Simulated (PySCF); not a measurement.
# Ni2H4O4 (quintet): open-shell or spin-flip excitations

Aim: compute the open-shell or spin-flip excitations of Ni2H4O4 (quintet).

Programs: PySCF 2.14.0, with routines of our own; each step states its level. All values are computed. Atoms count from 0.

## 1. The starting structure

10 atoms, charge 0, multiplicity 5; geometry from: GFN2-xTB.

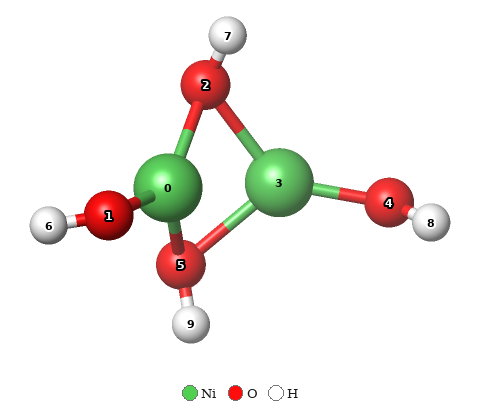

The starting geometry (nickel green, oxygen red, hydrogen white); sticks join atoms by distance alone.

## 2. Open-shell or spin-flip excitations: unrestricted TDA B3LYP/def2-SVP Ni:def2-TZVP

The job: settings as JSON, then the geometry in Å.

```
{"job": {"kind": "uabs", "xc": "B3LYP", "basis": {"default": "def2-SVP", "Ni": "def2-TZVP"}, "nstates": 15, "tda": true, "pol": false}, "charge": 0, "multiplicity": 5}
Ni    -0.956430    -0.293020    -0.222180
O     -2.246470    -1.497080    -0.019400
O     -0.695540     1.656800    -0.049740
Ni     1.059950     0.730280     0.057040
O      2.402120     0.717490     1.187100
O      0.622800    -0.545140    -1.444920
H     -2.879940    -1.810470    -0.666360
H     -1.040470     2.172250     0.680330
H      2.646170     0.249790     1.984390
H      1.087820    -1.380910    -1.506260
```

With the program's defaults for keys left out, this is: unrestricted TDA B3LYP/def2-SVP Ni:def2-TZVP, vertical, gas phase, core orbitals frozen in the response.

Started as:

```
OMP_NUM_THREADS=1 python excited_run.py task.json out
```

One launch serves the whole session: the jobs run in the order shown.

Log, shortened:

```text
starts in def2-SVP, energy above the lowest (Eh): 0.00000 0.00000 0.00000 0.00000
final grid: 92400 points
cycle   1  E = -3319.9009112779  dE = -1.007e-01  |g| = 6.837e-02  |ddm| = 7.930e-01
cycle   2  E = -3319.8946975686  dE =  6.214e-03  |g| = 1.725e-01  |ddm| = 9.982e-02
cycle   3  E = -3319.9014368428  dE = -6.739e-03  |g| = 5.500e-02  |ddm| = 8.908e-02
cycle   4  E = -3319.9020201269  dE = -5.833e-04  |g| = 1.921e-02  |ddm| = 2.091e-02
cycle   5  E = -3319.9021276388  dE = -1.075e-04  |g| = 1.108e-02  |ddm| = 1.251e-02
cycle   6  E = -3319.9021574014  dE = -2.976e-05  |g| = 2.639e-03  |ddm| = 5.033e-03
cycle   7  E = -3319.9021674475  dE = -1.005e-05  |g| = 2.000e-03  |ddm| = 4.540e-03
cycle   8  E = -3319.9021748812  dE = -7.434e-06  |g| = 1.875e-03  |ddm| = 3.809e-03
cycle   9  E = -3319.9021889205  dE = -1.404e-05  |g| = 8.830e-04  |ddm| = 8.848e-03
cycle  10  E = -3319.9021975670  dE = -8.647e-06  |g| = 6.894e-04  |ddm| = 9.789e-03
[... 9 cycles left out ...]
cycle  20  E = -3319.9022018974  dE = -4.746e-08  |g| = 3.789e-05  |ddm| = 7.896e-04
cycle  21  E = -3319.9022019127  dE = -1.531e-08  |g| = 3.018e-05  |ddm| = 4.449e-04
cycle  22  E = -3319.9022019185  dE = -5.787e-09  |g| = 2.124e-05  |ddm| = 2.117e-04
cycle  23  E = -3319.9022019216  dE = -3.118e-09  |g| = 1.997e-05  |ddm| = 1.256e-04
cycle  24  E = -3319.9022019237  dE = -2.025e-09  |g| = 1.977e-05  |ddm| = 8.382e-05
cycle  25  E = -3319.9022019248  dE = -1.156e-09  |g| = 1.909e-05  |ddm| = 5.640e-05
cycle  26  E = -3319.9022019269  dE = -2.099e-09  |g| = 1.623e-05  |ddm| = 1.043e-04
cycle  27  E = -3319.9022019304  dE = -3.462e-09  |g| = 1.035e-05  |ddm| = 2.226e-04
cycle  28  E = -3319.9022019318  dE = -1.399e-09  |g| = 5.913e-06  |ddm| = 1.665e-04
cycle  29  E = -3319.9022019323  dE = -5.384e-10  |g| = 4.823e-06  |ddm| = 9.035e-05
converged SCF energy = -3319.9022019323

<S^2> of the reference = 6.0174 (exact 6.0000)

Excitations
state   eV       nm        f      <S^2>   main configurations
  1   0.7041   1760.9   0.00006   6.018   H-3b->Lb 0.44, H-7b->Lb 0.09, H-4b->Lb 0.09  MC
  2   0.7284   1702.1   0.00006   6.018   Hb->L+2b 0.54, Hb->Lb 0.09  MC
  3   0.8448   1467.6   0.00011   6.017   H-2b->Lb 0.35, H-8b->Lb 0.28, H-6b->Lb 0.11  MC
  4   0.9363   1324.2   0.00023   6.017   H-1b->L+2b 0.35, H-2b->L+2b 0.34  MC
  5   1.0325   1200.8   0.00005   6.018   H-1b->L+3b 0.37, H-2b->L+3b 0.21, H-4b->L+3b 0.10  MC
  6   1.1704   1059.3   0.00080   6.018   Hb->L+3b 0.30, H-2b->L+2b 0.14, H-1b->L+2b 0.13  MC
  7   1.2616    982.8   0.00030   6.018   H-3b->L+1b 0.18, H-1b->Lb 0.15, H-4b->L+1b 0.08  MC
  8   1.3470    920.4   0.00012   6.017   H-1b->L+1b 0.26, H-8b->L+1b 0.15, H-6b->L+1b 0.13, H-5b->L+1b 0.08  MC
  9   1.5516    799.1   0.00011   6.019   Hb->L+3b 0.30, H-2b->L+2b 0.17, H-1b->L+2b 0.08  MC
 10   1.5983    775.7   0.00070   6.019   H-3b->L+1b 0.27, H-1b->Lb 0.09, H-4b->L+1b 0.08, H-8b->Lb 0.08  MC
 11   1.7188    721.3   0.00021   6.017   H-2b->L+1b 0.28, H-8b->L+1b 0.13, H-2b->L+3b 0.13  MC
 12   1.7852    694.5   0.00001   6.017   H-2b->L+3b 0.34, H-8b->L+1b 0.15, H-1b->L+3b 0.12  MC
 13   2.7353    453.3   0.00218   6.045   Hb->Lb 0.78  MC
 14   3.0217    410.3   0.00367   6.028   H-5b->L+2b 0.18, Hb->L+2b 0.16, H-4b->L+2b 0.16, H-4b->Lb 0.11  LMCT
 15   3.0342    408.6   0.00107   6.024   H-7b->Lb 0.48, H-3b->Lb 0.11  LMCT
```

It took 4.7 min on 1 thread of Arm Neoverse V1, shared host; peak memory 0.62 GiB.

Key values:

```tsv
quantity	value
⟨S²⟩	6.017
```

Löwdin spin populations:

```tsv
atom	value (e)
Ni0	1.52
O1	0.27
O2	0.15
Ni3	1.56
O4	0.30
O5	0.18
H6	0.00
H7	0.01
H8	0.00
H9	0.01
```

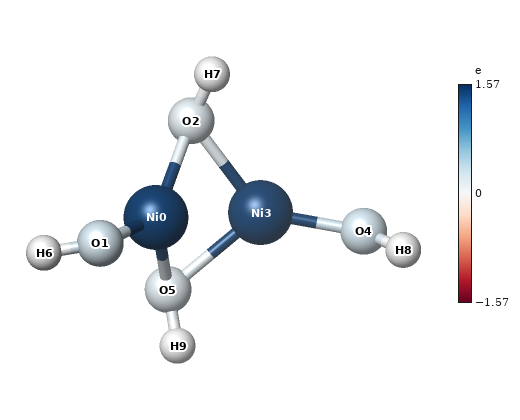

Löwdin spin populations, as colours on the atoms.

Orbitals, density, ELF and potential are computed afterwards from the orbital file.

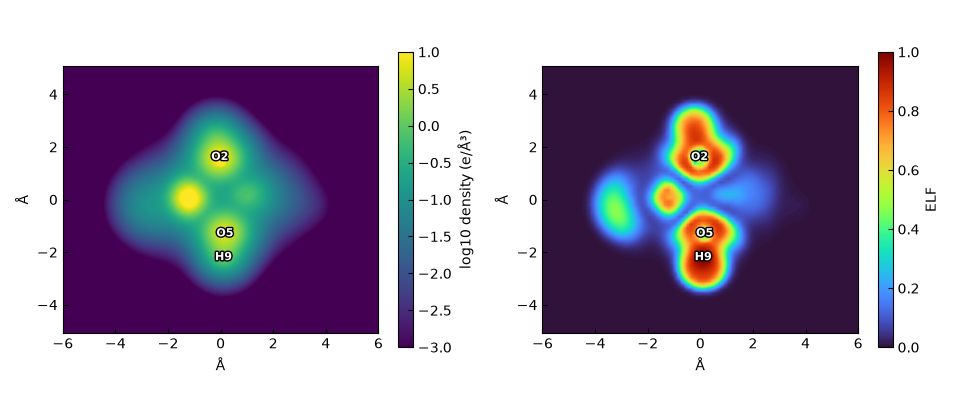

Density (left) and ELF (right) in a plane through or near 3 of the atoms.

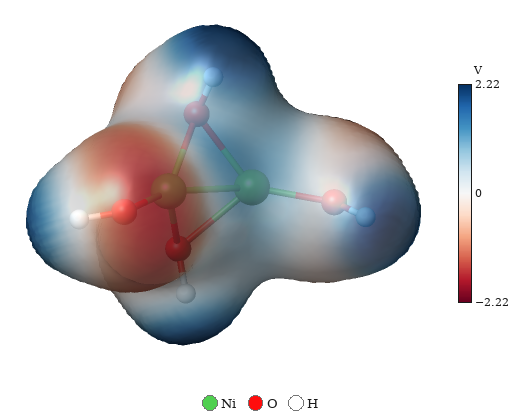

Electrostatic potential on the surface of density 0.002 e/bohr³; red is low, blue high. It runs from -1.61 V near O1 to 2.22 V near H7.

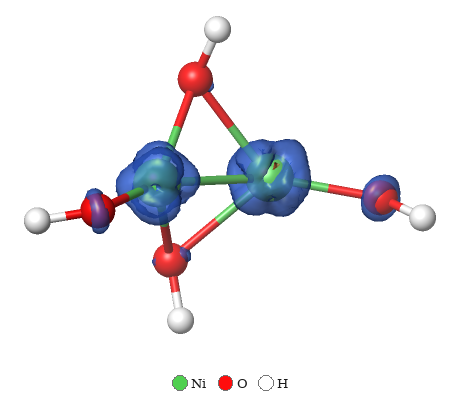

Spin density at ±0.4 e/Å³ (alpha excess blue, beta excess red).

In these pictures sticks join atoms by distance alone, so bonds to metals can be missing or extra.

## 3. Open-shell or spin-flip excitations (Ni2H4O4): unrestricted TDDFT SCAN/def2-SVP Ni:def2-TZVP

The job, as its differences from that of step 2:

```diff
@@ -1,2 +1,2 @@
-{"job": {"kind": "uabs", "xc": "B3LYP", "basis": {"default": "def2-SVP", "Ni": "def2-TZVP"}, "nstates": 15, "tda": true, "pol": false}, "charge": 0, "multiplicity": 5}
+{"job": {"kind": "uabs", "xc": "SCAN", "basis": {"default": "def2-SVP", "Ni": "def2-TZVP"}, "nstates": 4, "tda": false, "scf": {"diis": false, "max_cycle": 90}}, "charge": 0, "multiplicity": 7}
 Ni    -0.956430    -0.293020    -0.222180
```

Method: unrestricted TDDFT SCAN/def2-SVP Ni:def2-TZVP, vertical, gas phase, core orbitals frozen in the response.

Log:

```text
final grid: 92400 points
cycle   1  E = -3264.8844892241  dE =  5.338e+01  |g| = 9.204e+00  |ddm| = 1.667e+01
cycle   2  E = -3118.5947542210  dE =  1.463e+02  |g| = 2.100e+01  |ddm| = 2.357e+01
cycle   3  E = -2960.4997289216  dE =  1.581e+02  |g| = 1.377e+01  |ddm| = 4.393e+01
cycle   4  E = -3009.1042154846  dE = -4.860e+01  |g| = 2.103e+01  |ddm| = 4.692e+01
cycle   5  E = -2951.6074124134  dE =  5.750e+01  |g| = 1.492e+01  |ddm| = 4.495e+01
cycle   6  E = -2974.7876498649  dE = -2.318e+01  |g| = 2.058e+01  |ddm| = 4.430e+01
cycle   7  E = -2918.6613275690  dE =  5.613e+01  |g| = 1.666e+01  |ddm| = 5.164e+01
cycle   8  E = -2833.3157207275  dE =  8.535e+01  |g| = 1.936e+01  |ddm| = 5.100e+01
cycle   9  E = -2811.5724789993  dE =  2.174e+01  |g| = 1.630e+01  |ddm| = 6.565e+01
cycle  10  E = -2823.8483089436  dE = -1.228e+01  |g| = 1.876e+01  |ddm| = 6.546e+01
[... 70 cycles left out ...]
cycle  81  E = -2806.5485145910  dE =  2.200e+01  |g| = 1.858e+01  |ddm| = 6.545e+01
cycle  82  E = -2828.5529339016  dE = -2.200e+01  |g| = 1.905e+01  |ddm| = 6.545e+01
cycle  83  E = -2806.5485145910  dE =  2.200e+01  |g| = 1.858e+01  |ddm| = 6.545e+01
cycle  84  E = -2828.5529339016  dE = -2.200e+01  |g| = 1.905e+01  |ddm| = 6.545e+01
cycle  85  E = -2806.5485145910  dE =  2.200e+01  |g| = 1.858e+01  |ddm| = 6.545e+01
cycle  86  E = -2828.5529339016  dE = -2.200e+01  |g| = 1.905e+01  |ddm| = 6.545e+01
cycle  87  E = -2806.5485145910  dE =  2.200e+01  |g| = 1.858e+01  |ddm| = 6.545e+01
cycle  88  E = -2828.5529339016  dE = -2.200e+01  |g| = 1.905e+01  |ddm| = 6.545e+01
cycle  89  E = -2806.5485145910  dE =  2.200e+01  |g| = 1.858e+01  |ddm| = 6.545e+01
cycle  90  E = -2828.5529339016  dE = -2.200e+01  |g| = 1.905e+01  |ddm| = 6.545e+01
SCF not converged, last energy = -2828.5529339016
```

It took 4 min on 1 thread of Arm Neoverse V1, shared host; peak memory 0.54 GiB.

**What went wrong.** The SCF swings between two densities 22.00 Eh apart: plain iteration without DIIS overshoots. Cure: turn DIIS on. Numbers printed on the way are no properties of the molecule.

## 4. Open-shell or spin-flip excitations: unrestricted TDDFT B3LYP/def2-SVP

The job, as its differences from that of step 3:

```diff
@@ -1,2 +1,2 @@
-{"job": {"kind": "uabs", "xc": "SCAN", "basis": {"default": "def2-SVP", "Ni": "def2-TZVP"}, "nstates": 4, "tda": false, "scf": {"diis": false, "max_cycle": 90}}, "charge": 0, "multiplicity": 7}
+{"job": {"kind": "uabs", "xc": "B3LYP", "basis": "def2-SVP", "nstates": 6, "tda": false, "scf": {"damp": 0.3, "fallback": true}}, "charge": 0, "multiplicity": 5}
 Ni    -0.956430    -0.293020    -0.222180
```

With the program's defaults for keys left out, this is: unrestricted TDDFT B3LYP/def2-SVP, vertical, gas phase, core orbitals frozen in the response.

Log:

```text
damping 0.30 in the first 6 cycles
final grid: 92400 points
cycle   1  E = -3269.1548675492  dE =  4.854e+01  |g| = 6.505e+00  |ddm| = 1.983e+01
cycle   2  E = -3253.5583411321  dE =  1.560e+01  |g| = 8.885e+00  |ddm| = 2.537e+01
cycle   3  E = -3221.3232705053  dE =  3.224e+01  |g| = 1.136e+01  |ddm| = 2.478e+01
cycle   4  E = -3235.4825096025  dE = -1.416e+01  |g| = 8.690e+00  |ddm| = 2.741e+01
cycle   5  E = -3132.0303004115  dE =  1.035e+02  |g| = 1.184e+01  |ddm| = 3.199e+01
cycle   6  E = -3018.7077885343  dE =  1.133e+02  |g| = 8.764e+00  |ddm| = 2.858e+01
cycle   7  E = -2912.7106081445  dE =  1.060e+02  |g| = 1.773e+01  |ddm| = 2.734e+01
cycle   8  E = -3156.0772240539  dE = -2.434e+02  |g| = 8.115e+00  |ddm| = 2.273e+01
cycle   9  E = -3285.1688043909  dE = -1.291e+02  |g| = 5.662e+00  |ddm| = 1.352e+01
cycle  10  E = -3245.1376638644  dE =  4.003e+01  |g| = 7.937e+00  |ddm| = 1.617e+01
[... 60 cycles left out ...]
cycle  71  E = -3319.4372730001  dE =  2.308e-03  |g| = 1.458e-02  |ddm| = 1.733e-01
cycle  72  E = -3319.4385406000  dE = -1.268e-03  |g| = 1.721e-02  |ddm| = 9.833e-02
cycle  73  E = -3319.4404309353  dE = -1.890e-03  |g| = 1.495e-02  |ddm| = 1.194e-01
cycle  74  E = -3319.4394227067  dE =  1.008e-03  |g| = 1.588e-02  |ddm| = 8.369e-02
cycle  75  E = -3319.4424133809  dE = -2.991e-03  |g| = 1.431e-02  |ddm| = 1.894e-01
cycle  76  E = -3319.4421064361  dE =  3.069e-04  |g| = 1.277e-02  |ddm| = 4.365e-02
cycle  77  E = -3319.4418354241  dE =  2.710e-04  |g| = 1.260e-02  |ddm| = 1.802e-02
cycle  78  E = -3319.4417685921  dE =  6.683e-05  |g| = 1.268e-02  |ddm| = 1.515e-02
cycle  79  E = -3319.4419205613  dE = -1.520e-04  |g| = 1.212e-02  |ddm| = 4.496e-02
cycle  80  E = -3319.4426686994  dE = -7.481e-04  |g| = 1.214e-02  |ddm| = 4.654e-02
not converged; restarting with damping 0.5 and level shift 0.3
cycle  81  E = -3319.4430565017  dE = -3.878e-04  |g| = 1.109e-02  |ddm| = 2.357e-02
cycle  82  E = -3319.4432106686  dE = -1.542e-04  |g| = 1.010e-02  |ddm| = 9.269e-03
cycle  83  E = -3319.4433431267  dE = -1.325e-04  |g| = 9.995e-03  |ddm| = 7.981e-03
cycle  84  E = -3319.4434688242  dE = -1.257e-04  |g| = 9.942e-03  |ddm| = 7.586e-03
cycle  85  E = -3319.4435914174  dE = -1.226e-04  |g| = 9.909e-03  |ddm| = 7.405e-03
cycle  86  E = -3319.4437125267  dE = -1.211e-04  |g| = 9.888e-03  |ddm| = 7.320e-03
cycle  87  E = -3319.4438329246  dE = -1.204e-04  |g| = 9.874e-03  |ddm| = 7.281e-03
cycle  88  E = -3319.4442198381  dE = -3.869e-04  |g| = 1.003e-02  |ddm| = 2.348e-02
cycle  89  E = -3319.4446073005  dE = -3.875e-04  |g| = 1.003e-02  |ddm| = 2.350e-02
cycle  90  E = -3319.4449085664  dE = -3.013e-04  |g| = 1.026e-02  |ddm| = 1.842e-02
[... 60 cycles left out ...]
cycle 151  E = -3319.4553210028  dE = -1.705e-08  |g| = 6.165e-05  |ddm| = 3.869e-04
cycle 152  E = -3319.4553210115  dE = -8.681e-09  |g| = 4.074e-05  |ddm| = 2.160e-04
cycle 153  E = -3319.4553210201  dE = -8.618e-09  |g| = 4.201e-05  |ddm| = 2.544e-04
cycle 154  E = -3319.4553210301  dE = -1.007e-08  |g| = 5.302e-05  |ddm| = 3.342e-04
cycle 155  E = -3319.4553210365  dE = -6.385e-09  |g| = 3.625e-05  |ddm| = 2.076e-04
cycle 156  E = -3319.4553210414  dE = -4.848e-09  |g| = 2.727e-05  |ddm| = 1.649e-04
cycle 157  E = -3319.4553210447  dE = -3.341e-09  |g| = 2.193e-05  |ddm| = 1.256e-04
cycle 158  E = -3319.4553210481  dE = -3.375e-09  |g| = 2.330e-05  |ddm| = 1.465e-04
cycle 159  E = -3319.4553210508  dE = -2.720e-09  |g| = 1.918e-05  |ddm| = 1.193e-04
cycle 160  E = -3319.4553210519  dE = -1.107e-09  |g| = 1.341e-05  |ddm| = 5.149e-05
not converged; second-order solver
second-order solver failed: KeyError
SCF not converged, last energy = -3319.4553210519
```

It took 3 min on 1 thread of Arm Neoverse V1, shared host; peak memory 0.94 GiB.

Diagnosis: After 160 cycles the gradient is still 1.3e-05. The remedy is to allow more cycles: the gradient is small and still falling. Numbers printed on the way are no properties of the molecule.

## 5. Summary of results

| quantity | value |
| --- | --- |
| lowest and brightest state of nearly pure spin, of 15 (step 2, unrestricted TDA B3LYP/def2-SVP Ni:def2-TZVP) | 0.70 eV; 3.02 eV, f = 0.004 |
| surface potential, least and greatest | -1.61 V and 2.22 V |
| runs | 2 failed, 0 ended on unsound input |

**Reading.** The geometry comes from tight binding, which is rough for metal atoms, and these values hang on it.
